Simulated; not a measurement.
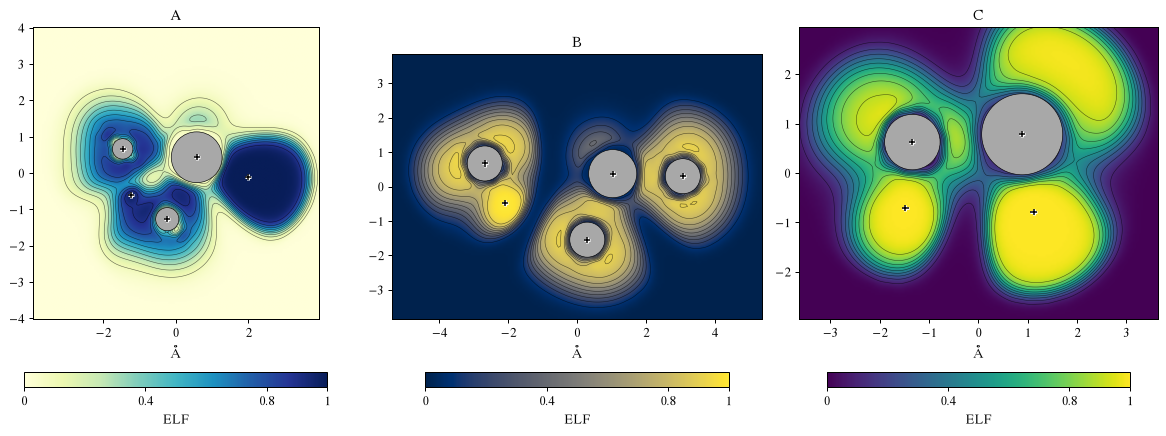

The electron localisation function of 3 systems, each on a plane through atoms (crosses mark nuclei in the plane; grey discs cover the cores).

Method: RKS PBE0-D4/def2-TZVPP.

System 1: CH₈NSi···OH, the plane of atoms Si1, N2 and H6. A transition-state structure; geometry: PBE0-D4/def2-TZVP.

```xyz
13

Si   -0.6226    0.0707    0.2238
N     0.4671   -1.3844    0.7280
H    -1.9283   -0.3023   -0.3920
H    -1.1156    0.3302    1.6425
C     0.2234    1.6994   -0.1258
H     0.5957   -1.4637   -0.4628
O     0.2546   -0.7185   -1.4583
H    -0.0317   -2.1223    1.2087
H     1.2813   -1.1347    1.2759
H     1.2263    1.6896    0.3150
H    -0.3259    2.5169    0.3466
H     0.3350    1.8825   -1.1934
H    -0.3592   -1.0636   -2.1084
```

System 2: Cl₂H₂Si···HCl, the plane of atoms Cl3, Si1 and Cl4. The product side of a reaction path; geometry: PBE0-D4/def2-TZVP.

```json
{"atom": "Si", "x (Å)": "-0.8548", "y (Å)": "0.3700", "z (Å)": "0.1192"}
{"atom": "Cl", "x (Å)": "2.8152", "y (Å)": "-0.1555", "z (Å)": "-0.2761"}
{"atom": "Cl", "x (Å)": "-0.5781", "y (Å)": "-1.6510", "z (Å)": "-0.1333"}
{"atom": "Cl", "x (Å)": "-2.8458", "y (Å)": "0.7430", "z (Å)": "0.3496"}
{"atom": "H", "x (Å)": "-0.3796", "y (Å)": "1.0524", "z (Å)": "-1.0972"}
{"atom": "H", "x (Å)": "1.9910", "y (Å)": "-1.1387", "z (Å)": "-0.3075"}
{"atom": "H", "x (Å)": "-0.1479", "y (Å)": "0.7797", "z (Å)": "1.3453"}
```

System 3: GeH₂S···H₂, the plane of atoms S3, Ge1 and H5. The product side of a reaction path; geometry: PBE0-D4/def2-TZVP.

```xyz
6

Ge   -0.0321   -1.0689   -0.7178
H    -0.4643    1.6353   -0.9135
S     1.3353   -0.9626    1.0420
H     0.0008    1.5301   -1.4939
H    -1.3141   -0.5925    0.1016
H     0.4745   -0.5414    1.9816
```

> Match each panel to its system.

Panel A is system 1, CH₈NSi···OH: the plane holds Si, N, H and O. O7···H6 (1.29 Å): the ELF peaks at about 0.85 between the atoms. Panel B is system 2, Cl₂H₂Si···HCl: the plane holds Si, Cl and H. Cl3···H6 (2.63 Å): the ELF dips to about 0.05 between them (a weak contact between the two molecules). Panel C is system 3, GeH₂S···H₂: the plane holds Ge, S and H. Ge–S (2.23 Å): the ELF peaks at about 0.85 in the valence shell of S, 0.9 Å from its nucleus, and is about 0.75 at the midpoint.

Time and hardware: 3 timed runs behind this (PBE0-D4/def2-TZVPP; inputs of 6 to 13 atoms) took 1.4 to 2.8 s of wall time each, on 2 to 4 threads of Arm Neoverse V1 or Arm Neoverse V2. Launch command of the longest: `dft run in.yaml --threads 4 --pin off --events-out ev --progress --plain --max-ram 9574MiB`. The hosts were shared with other jobs. The program was a development build.
